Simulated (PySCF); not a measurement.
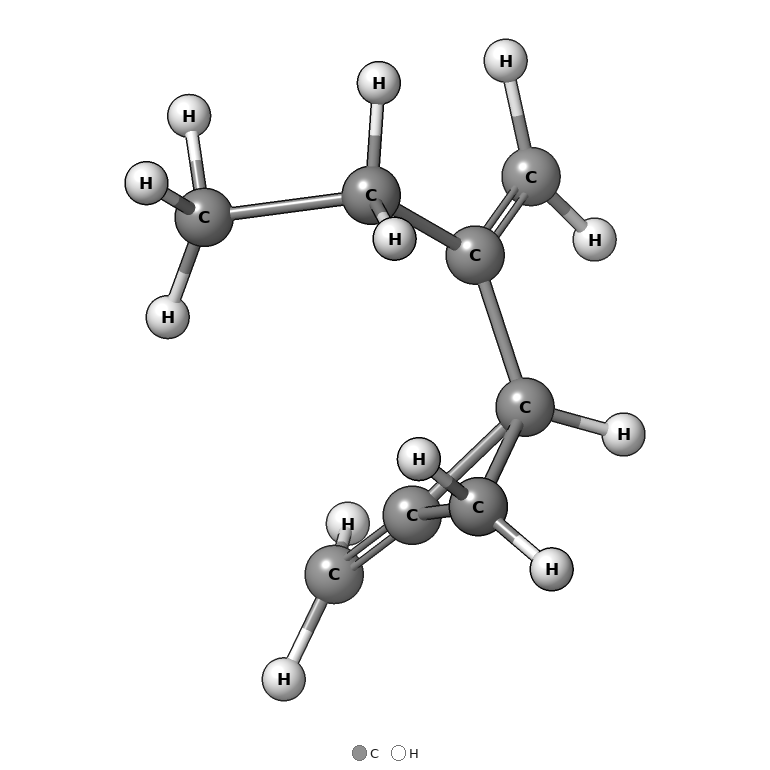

Geometry: a frame of a GFN2-xTB molecular-dynamics simulation, not a minimum. Properties computed with PBE0/pcSseg-1, gas phase (PySCF 2.14.0).

Computed properties:

The species is C₈H₁₂ (`C=C(CC)[C@H]1CC1=C`).
- dipole moment: 0.61 D
- HOMO energy (Kohn–Sham orbital): −6.58 eV
- LUMO energy (Kohn–Sham orbital): −0.19 eV
- HOMO–LUMO gap: 6.39 eV

Time and hardware: the PBE0/pcSseg-1 NMR shielding run behind this (20 atoms in its input) took 84 s of wall time on one thread (processor not recorded).
